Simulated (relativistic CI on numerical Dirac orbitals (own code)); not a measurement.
**Run report: Tm²⁺, relativistic CI calculation**

Tm²⁺. Computed at this level: Dirac-Coulomb-Breit CI, KLI orbitals optimised for each configuration, model QED (radiative potential, 1s self-energy scaled to tabulated hydrogen-like ionisation energies), valence Slater integrals scaled by 0.8, multiplet model of photoemission in the sudden approximation in a parametric crystal field (relativistic CI on numerical Dirac orbitals, in-house).

### Input file
```
atom Tm  Z=69  charge=2  electrons=67
nucleus A=169  rms_radius_fm=5.2256
hamiltonian dirac-coulomb  breit=on  qed=on  c_scale=1
orbitals kli  potential=per-configuration
slater_scale 0.8
correlation none
mixing on
configurations
  [Xe] 4f13
  [Kr] 4d10 4f13 5s2 5p5
end
photoemission 5p T=80 lorentz=0.42 gauss=0.5
crystal_field D4h B20=1110 B40=1030 B44=280 B60=150 B64=-100
```

Hardware: 1 CPU thread, shared host.

The program writes its results to a structured record and prints no log; tables and figures of this report are taken from that record.

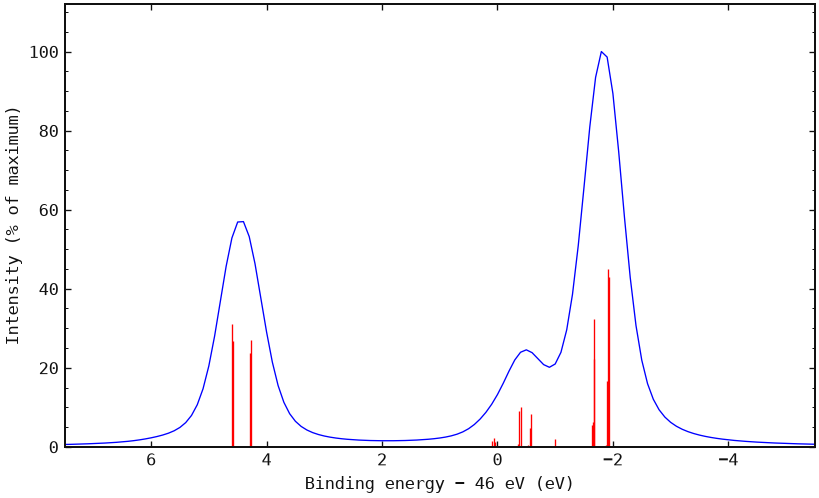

Fig. 1: 5p photoemission of Tm²⁺ (thulium, Z = 69), [Xe] 4f¹³, in a field of D4h symmetry with B20 = 1,110, B40 = 1,030, B44 = 280, B60 = 150, B64 = −100 cm⁻¹ (Wybourne parameters). Sticks are the strongest transitions, on a scale of their own. Multiplet model: relativistic Dirac–Coulomb–Breit theory, one configuration a step, Slater integrals scaled by 0.8, 80 K, Voigt broadening (Lorentzian 0.42 eV, Gaussian 0.5 eV full widths), computed with a radial Dirac CI code. The main maxima lie at 44.2 eV (100), 45.5 eV (25) and 50.4 eV (57), heights in % of the largest; the centroid is at 46.4 eV. The ground state has S = 0.50.

### Summary

| quantity | value |
| --- | --- |
| outcome | converged |

### Remarks

To bear in mind: free-ion energies without screening by ligands, so binding energies differ from solids by tens of eV.
